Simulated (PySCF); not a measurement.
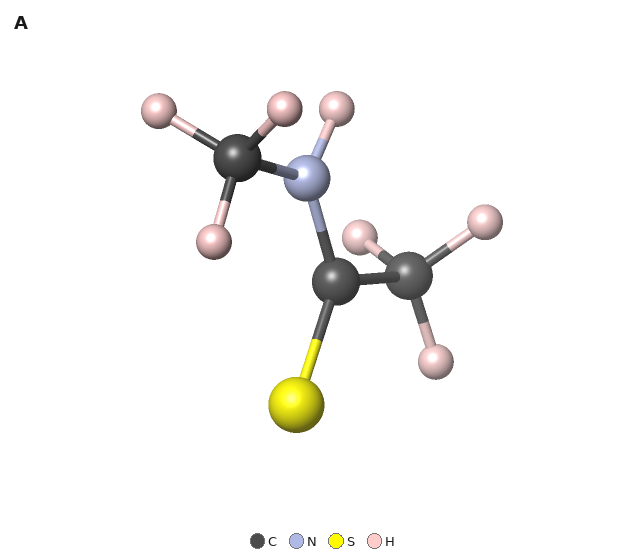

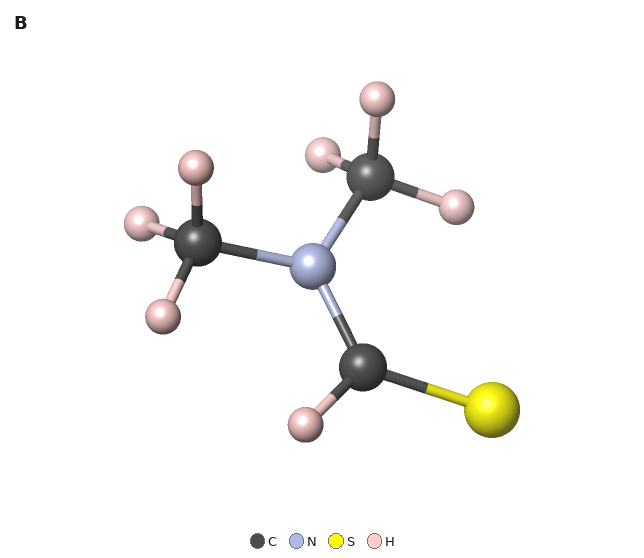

2 stationary structures of one formula. Geometries: PBE0-D3(BJ)/def2-SVP. Electronic energies: PBE0-D3(BJ)/def2-SVP (PySCF 2.14.0), without zero-point energy. No frequency run is at hand to confirm each as a minimum. Each is one conformer, not always the lowest.

Are they conformers, stereoisomers or constitutional isomers?

Answer. They are constitutional isomers of C3H7NS: A `CNC(C)=S`, B `CN(C)C=S`.

Which structure is the most stable?

Answer. A is lowest; B lies 7.5 kcal/mol above it.

Of two timed runs behind this (PBE0-D3(BJ)/def2-SVP geometry optimisation; inputs of 12 atoms), the shorter needed 28 s of wall time and the longer 62 s, on one thread (processor not recorded).
